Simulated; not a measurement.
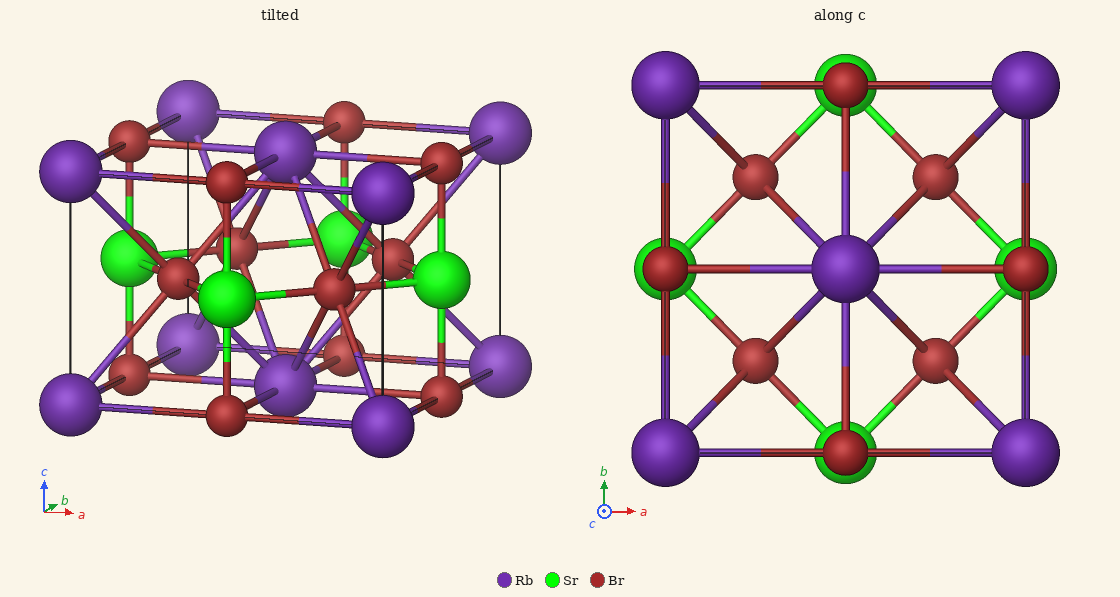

The figure gives a ball-and-stick picture of the atoms, viewed slightly off an axis and along the c axis. The parallelepiped is the conventional unit cell.

RbSrBr3, space group Cmmm (No. 65), a = 8.325 Å, b = 8.493 Å, c = 5.946 Å, α = 90.00°, β = 90.00°, γ = 90.00°. Origin of the cell: a structure type filled with these elements by a generator (whether the compound takes this form wasn't checked). The cell was then strained or its atoms displaced on purpose. An electronic-structure calculation with the program was run on it.

This one geometry was computed with an electronic-structure code (DFT, plane waves, PAW) at three levels of theory: PBE, HSE06 and r2SCAN. It was relaxed with r2SCAN and then strained.

**How does the band gap change with the level of theory?**

PBE: a gap of 3.91 eV, indirect; r2SCAN: a gap of 4.59 eV, indirect; HSE06: a gap of 5.04 eV, indirect.

**Collect the results in a table.**

| level | cutoff (eV) | k-mesh of the run's cell | gap (eV) | pressure (GPa) |
| --- | --- | --- | --- | --- |
| PBE | 420 | 4×4×4 | 3.91 | 0.5 |
| HSE06 | 420 | 4×4×4 | 5.04 | 0.2 |
| r2SCAN | 500 | 4×4×4 | 4.59 | 0.0 |

Gaps are taken on the k-mesh, the band path or extra points of each run.

Wall-clock times with 5 atoms in the input: PBE single point, 8.5 s; r2SCAN single point, 19 s; HSE06 single point, 8.9 min. They ran on 2 threads (processor not recorded). The times give a sense of scale, and aren't a controlled comparison. The program was a development build.
